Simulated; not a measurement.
```sh
dft run in.yaml --threads 2 --pin off --events-out ev --progress --plain --max-ram 4352MiB
```

```yaml
crystal:
  periodic: [false, false, false]
  atoms:
    - {symbol: F, position_ang: [0.543621, -0.314377, 1.964723]}
    - {symbol: C, position_ang: [0.192221, -0.111131, 0.694478]}
    - {symbol: Si, position_ang: [0.107211, 1.519220, 0.012829]}
    - {symbol: Si, position_ang: [-0.207936, -1.460971, -0.376838]}
    - {symbol: H, position_ang: [-0.293181, 1.602735, -1.399950]}
    - {symbol: H, position_ang: [0.414250, 2.728302, 0.794624]}
    - {symbol: H, position_ang: [-0.578837, -1.098248, -1.753100]}
    - {symbol: H, position_ang: [-0.177348, -2.865519, 0.063235]}
basis:
  gaussian: {orbitals: def2-TZVPP}
total_charge: 1
hamiltonian: {xc: {name: B3LYP}, dispersion: d4}
```

Work out the structure from the coordinates.

It has 8 atoms: 1 carbon, 4 hydrogen, 1 fluorine and 2 silicon (CH₄FSi₂⁺). As SMILES it reads `FC(=[SiH2])[SiH2+]`. It has no ring. Among its groups: C–F bond, Si–H bond. This geometry has C2v symmetry. All atoms lie on one plane. Coordination: 1 C trigonal planar; 2 Si trigonal planar.

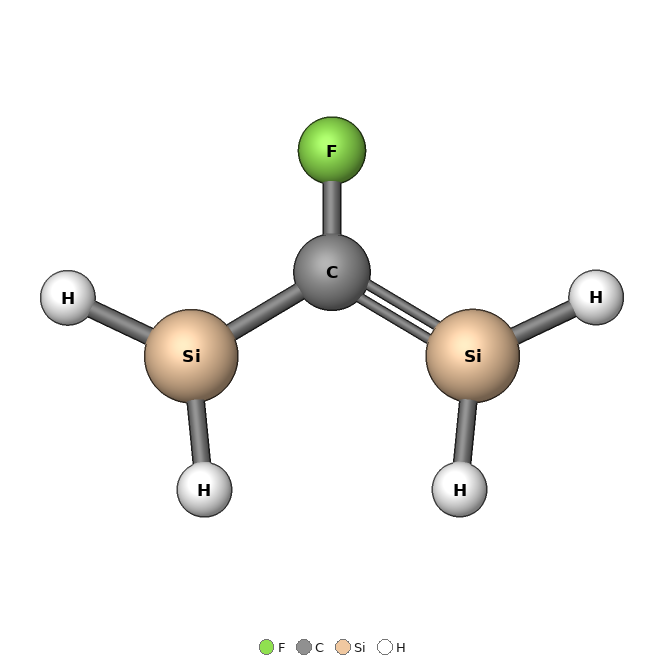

Cost: the B3LYP-D4/def2-TZVPP run behind this (8 atoms in its input) took 3 s of wall time on 2 threads of Arm Neoverse V1. The host was shared, so the time is rough. The program was a development build.
